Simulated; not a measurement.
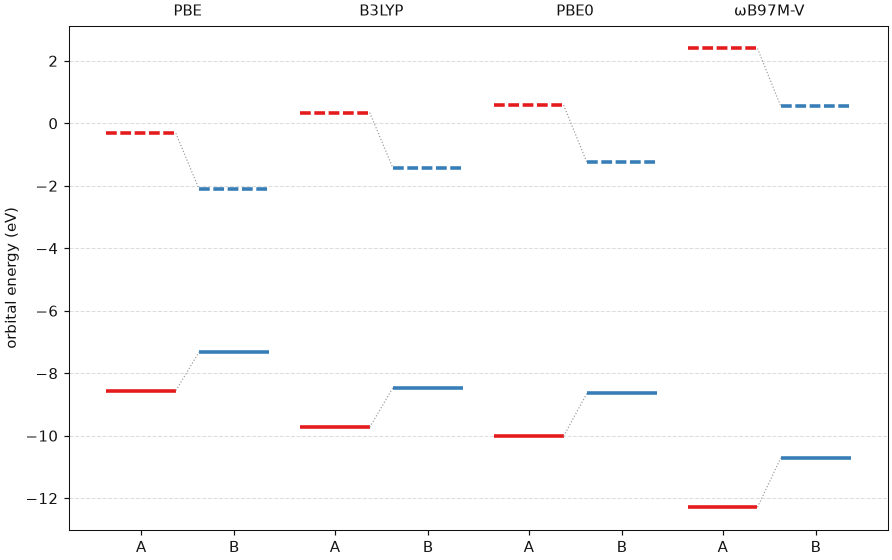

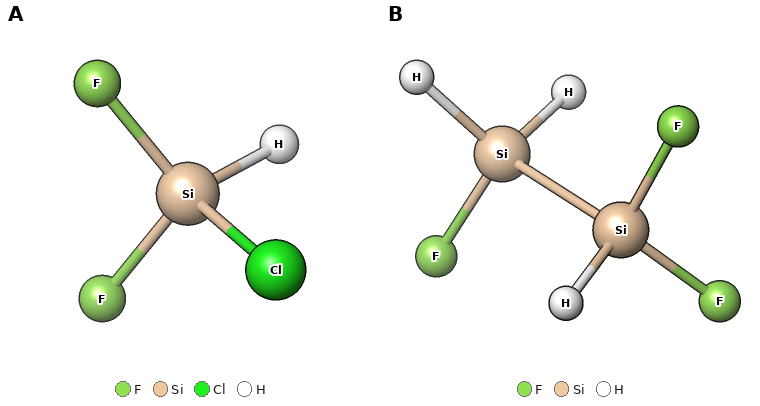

One change: A, SiHClF₂ (SMILES F[SiH](F)Cl), becomes B, Si₂H₃F₃ (SMILES F[SiH2][SiH](F)F). Cl on Si is replaced by SiH₂F (bound through Si). HOMO (solid) and LUMO (dashed) computed in def2-TZVPP at PBE0-D4/def2-TZVP geometries, both minima by their frequencies, gas phase. Empty levels above zero depend strongly on the basis.

What does the change do to HOMO and LUMO?

PBE: the HOMO rises by 1.23 eV, the LUMO falls by 1.79 eV, and the separation goes from 8.23 to 5.22 eV. B3LYP: the HOMO rises by 1.27 eV, the LUMO falls by 1.78 eV, and the separation goes from 10.07 to 7.02 eV. PBE0: the HOMO rises by 1.37 eV, the LUMO falls by 1.83 eV, and the separation goes from 10.60 to 7.40 eV. ωB97M-V: the HOMO rises by 1.58 eV, the LUMO falls by 1.85 eV, and the separation goes from 14.68 to 11.26 eV.

Do the functionals agree on the effect?

They agree on the direction for both levels; the HOMO shift lies between 1.23 and 1.58 eV and the LUMO shift between −1.85 and −1.78 eV, while the separations themselves differ by up to 6.5 eV between functionals.

Known limits of this run: one conformer of each flexible molecule.
